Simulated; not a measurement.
## Electronic structure of C₅H₆OSi (SMILES O=CC1=C[SiH2]C=C1) in real space

```xyz
13

C    -1.3937    2.2882    0.3668
C    -0.0295    1.7088    0.3795
C     0.9813    2.2218    1.1276
C     1.5507    0.0453   -0.3833
C     0.2855    0.5134   -0.4496
O    -2.3100    1.8501   -0.2904
Si    2.4992    1.1481    0.8056
H    -1.5231    3.1852    1.0258
H     0.8363    3.0980    1.7648
H     2.9985    0.4604    2.0314
H     3.6285    1.9035    0.1900
H     1.8804   -0.8258   -0.9531
H    -0.5126    0.0824   -1.0609
```

Geometry: B3LYP-D3(BJ)/def2-SVP.

Level of theory: isolated molecule in a Gaussian basis; Kohn-Sham density functional theory, functional PBE0.

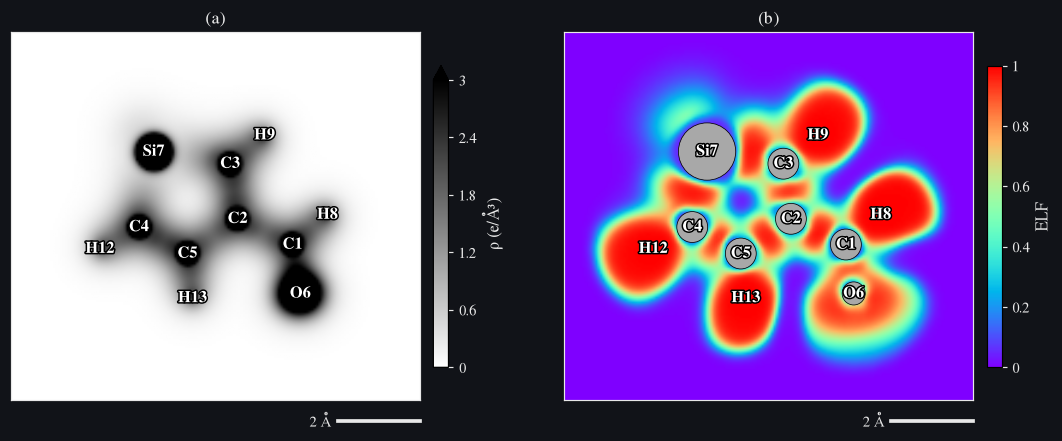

Figure 1. (a) electron density; (b) ELF on the plane of atoms Si7, C4 and H12. Grey discs cover the atomic cores in the ELF map.

**What do the fields say about this system?**

- Atoms in the plane: C, O, Si and H.
- C–O (1.21 Å): ρ is about 3.3 e/Å³ halfway; the ELF peaks at about 0.85 between the atoms; a multiple bond.
- C–C (1.35 Å): ρ at the midpoint is about 2.2 e/Å³; the ELF peaks at about 0.95 between the atoms; a covalent bond.
- C–Si (1.88 Å): the density is about 0.94 e/Å³ at the midpoint; the ELF peaks at about 0.95 between the atoms (a shared electron pair).
- C–H (1.09 Å): ρ at the midpoint is about 1.9 e/Å³; the ELF climbs to about 1 towards the hydrogen, as it does in any bond to H: an ordinary covalent bond to hydrogen.
- C–C (1.48 Å): ρ is about 1.8 e/Å³ halfway; the ELF peaks at about 0.95 between the atoms (a covalent bond).
- The ELF also peaks beside O6, away from the bonds: lone-pair regions.

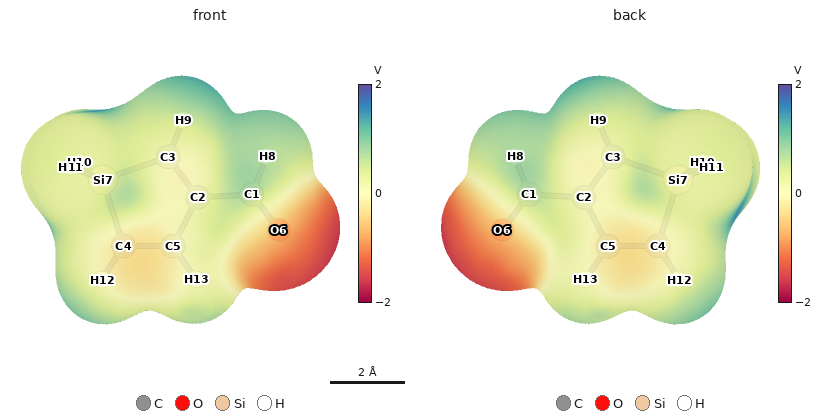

Figure 2. The molecular electrostatic potential painted on the density surface at 0.002 e/bohr³, seen from the front and from behind; red is negative and blue positive.

**Which sites attract a positive test charge, and which a negative one?**

A positive charge is drawn to the negative regions and a negative charge to the positive ones. The most negative region (about −1.6 V) lies over O6, the most positive (about +1.5 V) over Si7. O6 is a likely acceptor of a hydrogen bond.

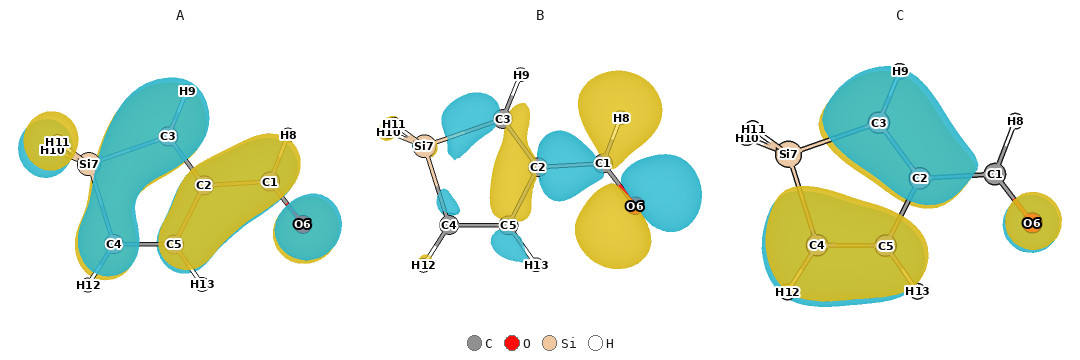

Figure 3. Three frontier orbitals at ±0.08 Å⁻³ᐟ² (yellow and cyan are the two phases), in no order.

**Which picture is the HOMO−1, the HOMO and the LUMO?**

B is the HOMO−1 (−7.70 eV). By Hirshfeld shares it lies mainly on O6 (about 60 %), C1 (about 15 %), H8 (about 10 %) and C2 (about 10 %). C is the HOMO (−7.38 eV). It lies mainly on C4 (about 30 %), C3 (about 25 %), C5 (about 20 %) and C2 (about 15 %). A is the LUMO (−2.54 eV). Its weight (Hirshfeld) is mainly on C3 (about 25 %), C2 (about 15 %), C1 (about 15 %), O6 (about 15 %), Si7 (about 10 %) and C4 (about 5 %).

**What is the HOMO–LUMO gap?**

4.84 eV between the orbital energies.

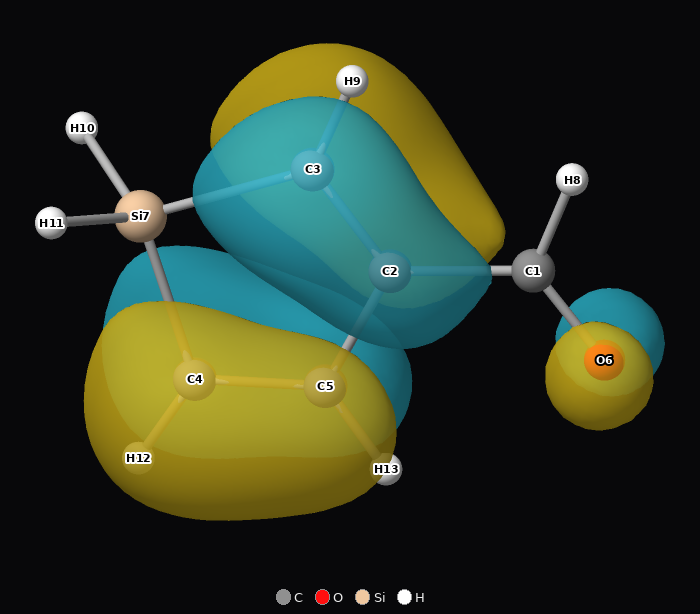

Figure 4. One frontier orbital at ±0.08 Å⁻³ᐟ² (yellow and cyan are the two phases), seen at a tilt.

**Which orbital is it: HOMO or LUMO?**

The HOMO, at −7.38 eV. By Hirshfeld shares it lies mainly on C4 (about 30 %), C3 (about 25 %), C5 (about 20 %) and C2 (about 15 %).

Run time: the run behind this (13 atoms in its input) took 4.5 s of wall time on 4 threads of Arm Neoverse V2. Command: `dft run input.yaml --threads 4 --pin off --max-ram 7830MiB --events-out events.jsonl --progress --plain --runs-dir runs`. The host was shared, and the program was a development build.
